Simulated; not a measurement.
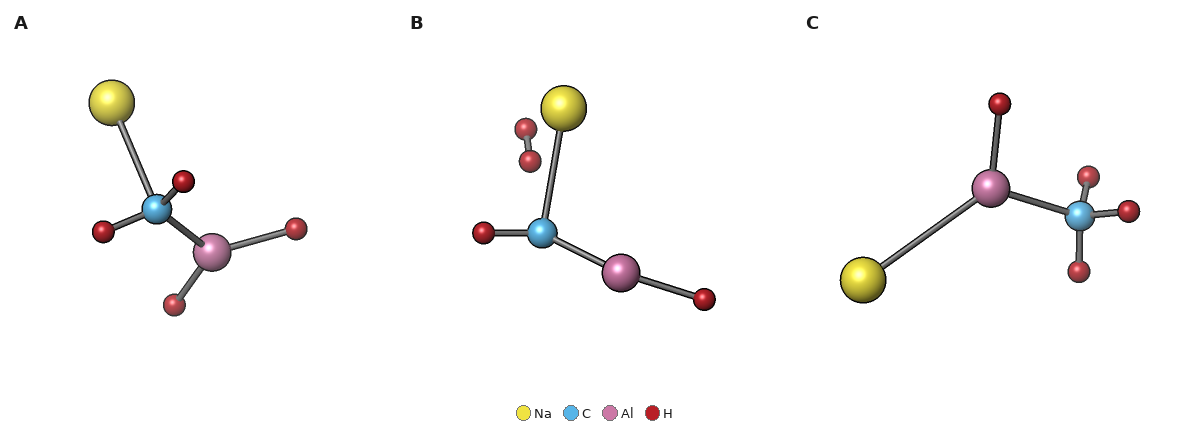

3 stationary structures of one formula. Geometries: PBE0-D4/def2-TZVP. Electronic energies: RHF-CCSD(T) (frozen core)/def2-TZVPP, without zero-point energy. No frequency run is at hand to confirm each as a minimum. Each is one conformer, not always the lowest.

Question: Which structure is the most stable?

Answer: C is lowest; A lies 0.232 eV above it (Cs), B lies 2.929 eV above it (C1).

Time and hardware: 3 timed runs behind this (CCSD(T)/def2-TZVPP; inputs of 7 atoms) took 16 to 21 s of wall time each, on 2 threads of Intel Xeon Platinum 8488C. The hosts were shared with other jobs. The program was a development build.
